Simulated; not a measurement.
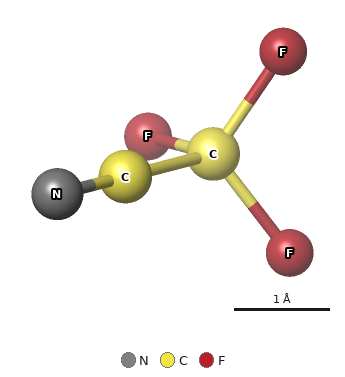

*The input geometry (ball-and-stick view, seen at a tilt).*

Bond lengths as drawn: C–C 1.48 Å, C–F 1.33 Å and C–N 1.15 Å.

C2F3N: geometry relaxation

C2F3N, computed with HF/x2c-SVPall, RHF, sfX2C.

Figures and captions count atoms from 1; the log counts them from 0 in places.

### The input
```yaml
crystal:
  periodic: [false, false, false]
  atoms:
    - {symbol: N, position_ang: [1.021927, -1.705152, 0.893596]}
    - {symbol: C, position_ang: [0.486200, -0.810600, 0.417800]}
    - {symbol: C, position_ang: [-0.206400, 0.345600, -0.197200]}
    - {symbol: F, position_ang: [-1.316000, -0.055800, -0.802300]}
    - {symbol: F, position_ang: [0.581500, 0.927000, -1.091500]}
    - {symbol: F, position_ang: [-0.525200, 1.234800, 0.733600]}
basis:
  gaussian:
    orbitals: x2c-SVPall.json
hamiltonian:
  xc: hf
relax: {}
```

Run as:
```bash
dft run in.yaml --threads 1 --pin off --max-ram 2610MiB --events-out events.jsonl --progress --plain --runs-dir runs
```

### Output
```
The last accepted step is kept in runs//last_step.txt (removed where the run ends without a failure and the disk answers)
Functional definition: HF
  name "HF"
  exchange = exact_x
  correlation = 0
915 factors; integrals over basis functions are off by at most 3.0e-4 eV
mean field evaluation 1: about -11652.9104 eV, gradient 5.2e1 eV
mean field evaluation 2: about -11653.1268 eV, gradient 5.2e1 eV
mean field evaluation 4: about -11658.5895 eV, gradient 5.5e0 eV
mean field evaluation 8: about -11658.6857 eV, gradient 4.1e-1 eV
mean field -11658.68638077 eV, -428.4488219517 hartree, gradient 5.1e-5 eV, S^2 0.000000; 0 other end points of the search recorded, 0 dependent functions left out
the calculation of the forces begins
reference -11658.68638077 eV, -428.4488219517 hartree; 23, 23 occupied and 61, 61 virtual orbitals, 915 factors
relax step   1: F+E_penalty+E_count = -11658.68638077 eV  Δ(F+E_penalty+E_count) = +0.000e0 eV  max|allowed force component| = 2.106e0 eV/Å  Δτ_max = 0.0000 Å  (39 SCF iters, accepted)
these checks for a lower state are left out or cut short: starts, cluster_reference, orbital_swaps, neighbouring_geometries, increment
915 factors; integrals over basis functions are off by at most 2.9e-4 eV
mean field evaluation 16: about -11658.7476 eV, gradient 1.1e0 eV
mean field -11658.75035190 eV, -428.4511728474 hartree, gradient 1.2e-5 eV, S^2 0.000000; 0 other end points of the search recorded, 0 dependent functions left out
the calculation of the forces begins
reference -11658.75035190 eV, -428.4511728474 hartree; 23, 23 occupied and 61, 61 virtual orbitals, 915 factors
relax step   2: F+E_penalty+E_count = -11658.75035190 eV  Δ(F+E_penalty+E_count) = -6.397e-2 eV  max|allowed force component| = 5.485e-1 eV/Å  Δτ_max = 0.0183 Å  (40 SCF iters, accepted)
these checks for a lower state are left out or cut short: starts, cluster_reference, orbital_swaps, neighbouring_geometries, increment
915 factors; integrals over basis functions are off by at most 2.9e-4 eV
mean field -11658.75781059 eV, -428.4514469494 hartree, gradient 1.2e-5 eV, S^2 0.000000; 0 other end points of the search recorded, 0 dependent functions left out
the calculation of the forces begins
reference -11658.75781059 eV, -428.4514469494 hartree; 23, 23 occupied and 61, 61 virtual orbitals, 915 factors
relax step   3: F+E_penalty+E_count = -11658.75781059 eV  Δ(F+E_penalty+E_count) = -7.459e-3 eV  max|allowed force component| = 8.900e-2 eV/Å  Δτ_max = 0.0068 Å  (39 SCF iters, accepted)
these checks for a lower state are left out or cut short: starts, cluster_reference, orbital_swaps, neighbouring_geometries, increment
915 factors; integrals over basis functions are off by at most 2.9e-4 eV
mean field evaluation 32: about -11658.4840 eV, gradient 1.2e0 eV
mean field -11658.75795572 eV, -428.4514522829 hartree, gradient 1.2e-5 eV, S^2 0.000000; 0 other end points of the search recorded, 0 dependent functions left out
the calculation of the forces begins
reference -11658.75795572 eV, -428.4514522829 hartree; 23, 23 occupied and 61, 61 virtual orbitals, 915 factors
relax step   4: F+E_penalty+E_count = -11658.75795572 eV  Δ(F+E_penalty+E_count) = -1.451e-4 eV  max|allowed force component| = 1.391e-2 eV/Å  Δτ_max = 0.0017 Å  (39 SCF iters, accepted)
these checks for a lower state are left out or cut short: starts, cluster_reference, orbital_swaps, neighbouring_geometries, increment
915 factors; integrals over basis functions are off by at most 2.9e-4 eV
mean field -11658.75798172 eV, -428.4514532383 hartree, gradient 1.6e-5 eV, S^2 0.000000; 0 other end points of the search recorded, 0 dependent functions left out
the calculation of the forces begins
reference -11658.75798172 eV, -428.4514532383 hartree; 23, 23 occupied and 61, 61 virtual orbitals, 915 factors
relax step   5: F+E_penalty+E_count = -11658.75798172 eV  Δ(F+E_penalty+E_count) = -2.600e-5 eV  max|allowed force component| = 3.282e-3 eV/Å  Δτ_max = 0.0009 Å  (28 SCF iters, accepted)
```

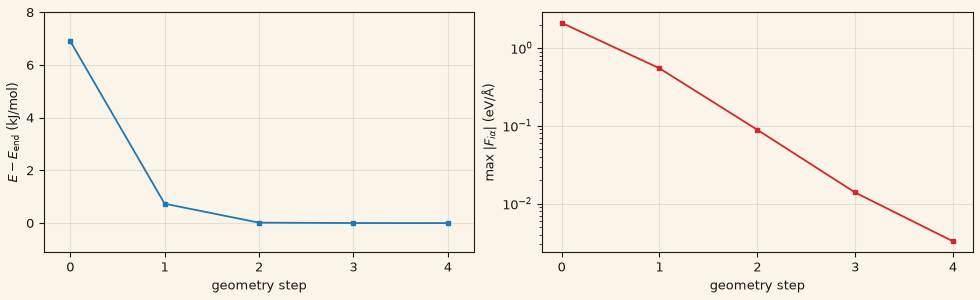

*Progress of the relaxation, step by step (the first geometry is step 0 here and step 1 in the log).*

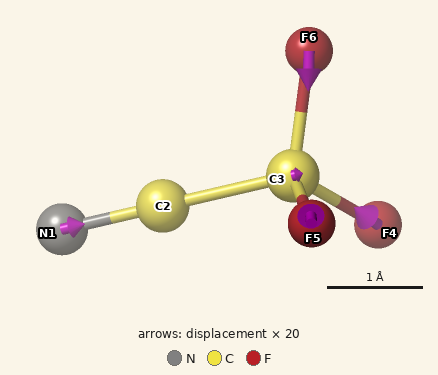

*The starting structure with the displacements as pink arrows, magnified 20 times (ball-and-stick view, seen at a tilt). The two geometries are laid on each other by the best rigid fit.*

After 4 geometry steps the energy has fallen by 6.91 kJ/mol. Largest force component: 2.1 eV/Å at the start, 0.0033 eV/Å at the end. The largest moves after the best rigid fit, 0.022 Å, are those of F4, F5 and F6. By element the largest moves are F 0.022 Å, N 0.013 Å, C 0.006 Å. Among the contacts that change: C3–F4 1.326 → 1.303 Å, N1–C2 1.146 → 1.129 Å, C2–C3 1.481 → 1.491 Å. (Atoms are counted from 1 in the order of the input.)

```
915 factors; integrals over basis functions are off by at most 2.9e-4 eV
mean field -11658.75798172 eV, -428.4514532383 hartree, gradient 1.6e-5 eV, S^2 0.000000; 1 other end points of the search recorded, 0 dependent functions left out
the calculation of the forces begins
reference -11658.75798172 eV, -428.4514532383 hartree; 23, 23 occupied and 61, 61 virtual orbitals, 915 factors
Total energy: -11658.75798172 eV, -428.4514532383 hartree
Relativity: scalar
Atom 0 at     1.015788    -1.694858     0.888113 Å, force     0.000539    -0.000771     0.000421 eV/Å
Atom 1 at     0.488032    -0.813726     0.419457 Å, force    -0.002091     0.003282    -0.001768 eV/Å
Atom 2 at    -0.209156     0.350189    -0.199614 Å, force    -0.000672     0.001194    -0.000625 eV/Å
Atom 3 at    -1.298593    -0.046996    -0.793241 Å, force     0.000472    -0.001457     0.000533 eV/Å
Atom 4 at     0.566998     0.919306    -1.077516 Å, force     0.001050    -0.001174     0.000440 eV/Å
Atom 5 at    -0.521043     1.221933     0.716798 Å, force     0.000702    -0.001074     0.000998 eV/Å
Dipole moment:    -0.131088     0.218866    -0.116410 e Å
```

### Trajectory as extended XYZ (Å, eV, eV/Å), 5 frames, from step=1 to step=5
```
6
Properties=species:S:1:pos:R:3:forces:R:3 step=1 energy=-11658.68638
N     1.0219   -1.7052    0.8936   -1.2011   2.0060  -1.0669
C     0.4862   -0.8106    0.4178    1.2607  -2.1057   1.1198
C    -0.2064    0.3456   -0.1972   -0.6449   1.0782  -0.5710
F    -1.3160   -0.0558   -0.8023    1.1231   0.4590   0.6032
F     0.5815    0.9270   -1.0915   -0.8431  -0.5588   0.9045
F    -0.5252    1.2348    0.7336    0.3054  -0.8788  -0.9895
6
Properties=species:S:1:pos:R:3:forces:R:3 step=2 energy=-11658.75035
N     1.0134   -1.6909    0.8860    0.3287  -0.5485   0.2918
C     0.4878   -0.8133    0.4192   -0.2742   0.4570  -0.2433
C    -0.2065    0.3458   -0.1973   -0.2848   0.4769  -0.2521
F    -1.3033   -0.0510   -0.7954    0.3917   0.1380   0.2141
F     0.5722    0.9204   -1.0812   -0.2756  -0.2073   0.3163
F    -0.5216    1.2247    0.7227    0.1143  -0.3162  -0.3267
6
Properties=species:S:1:pos:R:3:forces:R:3 step=3 energy=-11658.75781
N     1.0149   -1.6934    0.8873    0.0110  -0.0182   0.0097
C     0.4873   -0.8124    0.4188    0.0384  -0.0646   0.0342
C    -0.2085    0.3491   -0.1990   -0.0530   0.0890  -0.0469
F    -1.2981   -0.0474   -0.7929   -0.0071  -0.0091  -0.0029
F     0.5672    0.9187   -1.0771    0.0104   0.0001  -0.0054
F    -0.5207    1.2213    0.7169    0.0003   0.0028   0.0113
6
Properties=species:S:1:pos:R:3:forces:R:3 step=4 energy=-11658.75796
N     1.0154   -1.6941    0.8877    0.0048  -0.0079   0.0042
C     0.4876   -0.8131    0.4191    0.0066  -0.0112   0.0060
C    -0.2093    0.3504   -0.1997    0.0077  -0.0128   0.0068
F    -1.2985   -0.0477   -0.7931   -0.0026   0.0139  -0.0039
F     0.5676    0.9188   -1.0774   -0.0106   0.0097  -0.0027
F    -0.5208    1.2215    0.7174   -0.0059   0.0084  -0.0104
6
Properties=species:S:1:pos:R:3:forces:R:3 step=5 energy=-11658.75798
N     1.0158   -1.6949    0.8881    0.0005  -0.0008   0.0004
C     0.4880   -0.8137    0.4195   -0.0021   0.0033  -0.0018
C    -0.2092    0.3502   -0.1996   -0.0007   0.0012  -0.0006
F    -1.2986   -0.0470   -0.7932    0.0005  -0.0015   0.0005
F     0.5670    0.9193   -1.0775    0.0010  -0.0012   0.0004
F    -0.5210    1.2219    0.7168    0.0007  -0.0011   0.0010
```

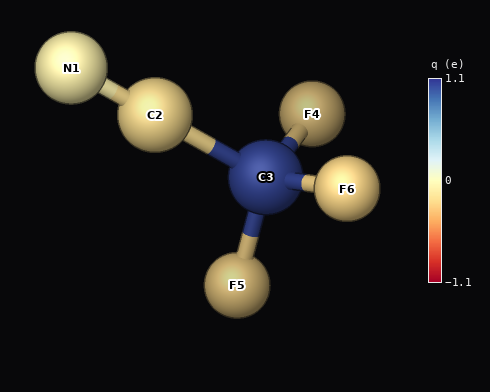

*Mulliken charges, as the colour of each atom (ball-and-stick view, seen at a tilt; atoms are numbered from 1 in the order of the input).*

By element: N −0.08, C −0.21 to +1.02 and F −0.25 e.

### Key numbers

| quantity | value |
| --- | --- |
| outcome | converged |
| total energy | −428.451453 hartree |
| basis functions | 84 |
| largest force | 0.004 eV/Å |
| SCF solution under orbital rotations | stable |
| dipole moment | 1.35 D |
| hardware | 1 thread of Arm Neoverse V2, 24 GiB of memory available, shared host |
| wall time | 6.9 s |
| peak memory | 0.15 GiB |
